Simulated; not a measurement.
# CdTe: crystal structure

CdTe in the orthorhombic space group Cmme; a = 7.030 Å, b = 14.639 Å and c = 4.491 Å. The picture shows the structure after relaxing cell and atoms with PBEsol.

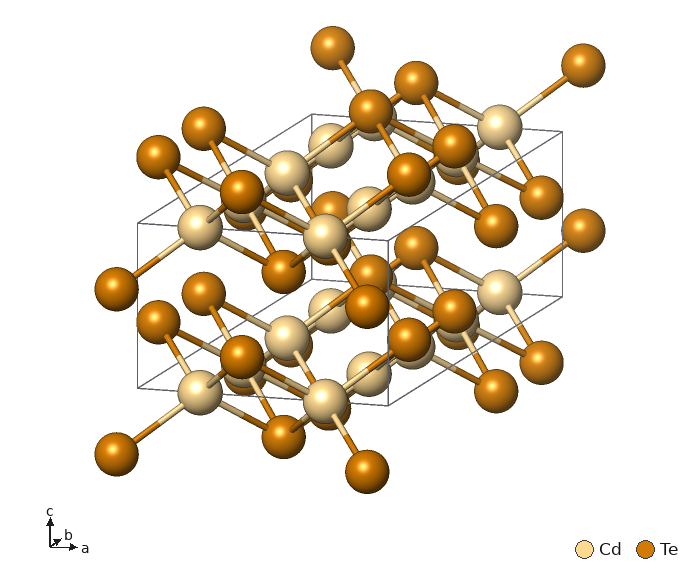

Thin lines mark the conventional cell. Atoms beyond the cell are drawn where they complete the neighbours of those inside.

Of the 8 Cd atoms in the cell, 4 have four Te neighbours, 2.87 Å away, at the corners of a distorted tetrahedron. The other 4 have four Te neighbours, 2.97 Å away, in a flat square. Each Te is bound to four Cd. The bonds drawn link the atoms into layers; none run from one layer to the next.

The conventional cell holds 8 formula units in 462.2 Å³, which makes a density of 6.90 g/cm³. This arrangement was built for the calculation; it isn't taken from a measured crystal.

The run (cell relaxation, PBEsol, CdTe, 8 atoms, k-mesh 10×6×6, cutoff 420 eV) took 5.5 min on 4 threads of Arm Neoverse V1, shared host.
